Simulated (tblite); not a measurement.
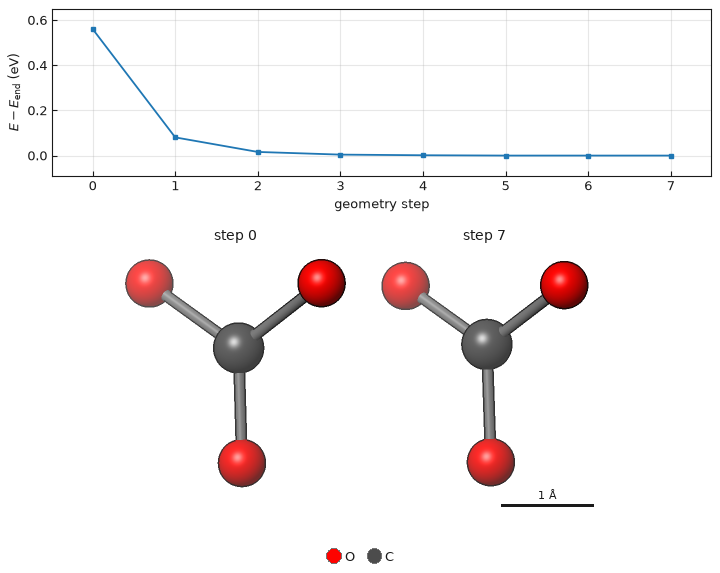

First and last geometry of a relaxation of CO3 (charge −2), with the history of the run. Style: ball-and-stick. Shown from a free direction.

All numbers below come from GFN2-xTB geometry optimisation, gas phase (tblite 0.8.0). 

What do the curves and the structures tell?

It converged. The atom that moves furthest after the best rigid fit is an O atom (0.10 Å). By element the largest moves are O 0.10 Å, C 0.04 Å. Near-neighbour distances that change, for instance: C–O 1.418 → 1.292 Å, C–O 1.394 → 1.292 Å, C–O 1.262 → 1.292 Å. Over 7 geometry steps the energy falls by 0.561 eV.

The GFN2-xTB geometry optimisation behind this (4 atoms in its input) needed 0.02 s of wall time on one thread of Arm Neoverse V1, with a peak memory of 0.18 GiB. The host was shared with other jobs.
